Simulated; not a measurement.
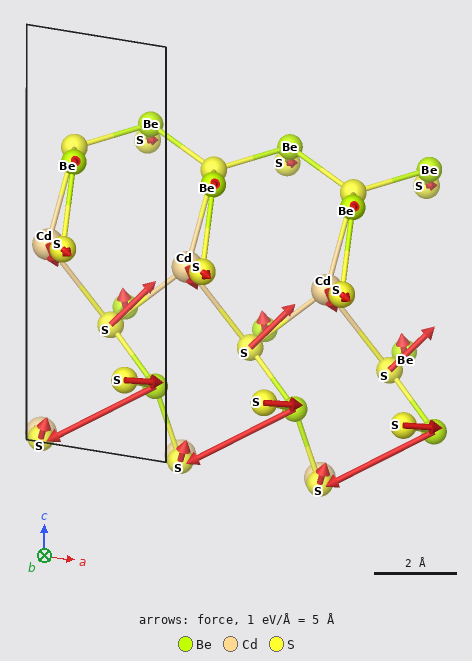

Starting geometry of a crystal of Be₂CdS₃ (a generated structure, set up in P1) (coarse preliminary run) with the computed forces as red arrows. The picture is a ball-and-stick view of the cell of the calculation, repeated 3 × 1 × 1 with one cell outlined, seen along the b axis.

The calculation used DFT PBE, scalar-relativistic, plane waves, PAW. Settings: plane-wave cutoff 420 eV; k-point mesh 6 × 4 × 2; occupations gaussian; smearing width 0.1 eV; no spin polarisation; cell and atoms relaxed; force threshold 0.04 eV/Å; at most 70 steps.

What follows when this structure is relaxed?

Answer. It isn't relaxed: the largest force vector, on a Be atom, is 0.60 eV/Å. The final displacements follow the starting forces only in part (cosine between the two patterns 0.74). The atom that moves furthest relative to the cell is a Be atom (1.14 Å in a general direction near −a). By element the largest moves are Be 1.14 Å, Cd 0.46 Å, S 0.38 Å. The volume changes by +2.5 %, with a 3.473 → 3.615 Å (+4.1 %), b 6.062 → 6.134 Å (+1.2 %), c 10.188 → 9.933 Å (−2.5 %), α 90.7° → 90.0°, β 99.2° → 100.5°, γ 93.5° → 90.0°. Near-neighbour distances that change, for instance: Be–S 3.174 → 2.149 Å, Be–S 2.003 → 2.149 Å, Cd–S 2.643 → 2.501 Å, Cd–S 2.590 → 2.501 Å. New bonds form: Be–S (3.17 → 2.15 Å). Bond angles that change, for instance: Be–S–Cd 79.7° → 108.0°, Be–S–Cd 133.2° → 108.0°, S–Be–S 132.8° → 109.2°. The space group (tolerance 0.01 Å) goes from P1 (No. 1) to Cmc2_1 (No. 36). Over 8 accepted moves (9 points after the start) the energy falls by 105 meV per atom. The largest force component goes from 0.48 to 0.0085 eV/Å. Pressure: 1.22 GPa at the start and 0.00 GPa at the end. The SCF was repeated once at an unchanged geometry on a basis and grid sized afresh for the cell, which shifted the energy by 0.1 meV per atom at most. Cost: 2.9 min on 1 thread of Intel(R) Xeon(R) Platinum 8488C (Sapphire Rapids) (shared host), peak memory 0.62 GiB.
